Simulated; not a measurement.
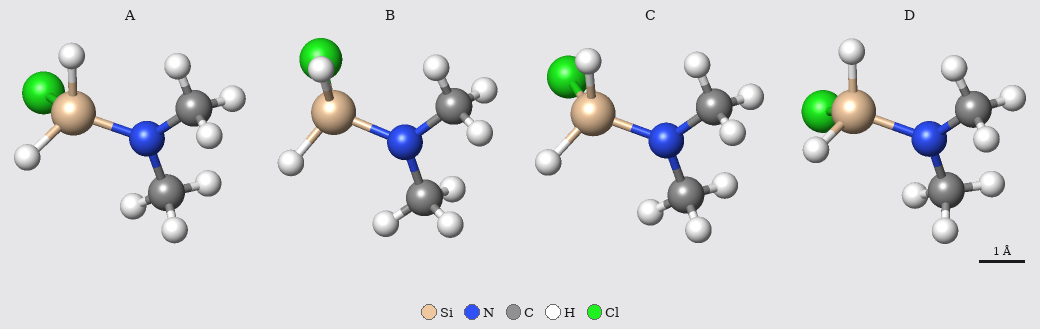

4 geometries from one relaxation of C2H8ClNSi, in shuffled order. Style: ball-and-stick. Shown from a free direction.

The run prepares the start of a later molecular dynamics calculation, from a guessed geometry.

Level of theory: RKS BLYP/6-31G. Set-up: no spin polarisation; force threshold 0.02 eV/Å; at most 40 steps.

Put them in the order of the run, from the start to the converged end.

D, A, C, B. They are steps 0, 4, 6, 12, at +0.443 eV, +0.129 eV, +0.072 eV relative to the last. The energy falls by 0.443 eV in 12 geometry steps. The largest force component goes from 2.1 to 0.0019 eV/Å. The Cl atom moves most after the best rigid fit: 1.25 Å. Largest moves by element: Cl 1.25 Å, H 1.07 Å, C 0.33 Å, N 0.18 Å, Si 0.08 Å. Among the contacts that change: Cl–Si 2.128 → 2.266 Å, N–Si 1.820 → 1.769 Å, H–Si 1.460 → 1.502 Å, C–N 1.470 → 1.483 Å. Bond angles that change, for instance: N–Si–Cl 109.5° → 116.3°, H–Si–H 109.5° → 116.1°, C–N–C 120.0° → 114.2°. Among other motions, groups turn about N–Si by about 45°, C–N by about 35°. Cost: 59 s on 1 thread of Arm Neoverse V2, on a shared host, peak memory 0.17 GiB.

Limits of the set-up: the basis has no polarisation functions, which atoms past neon need.
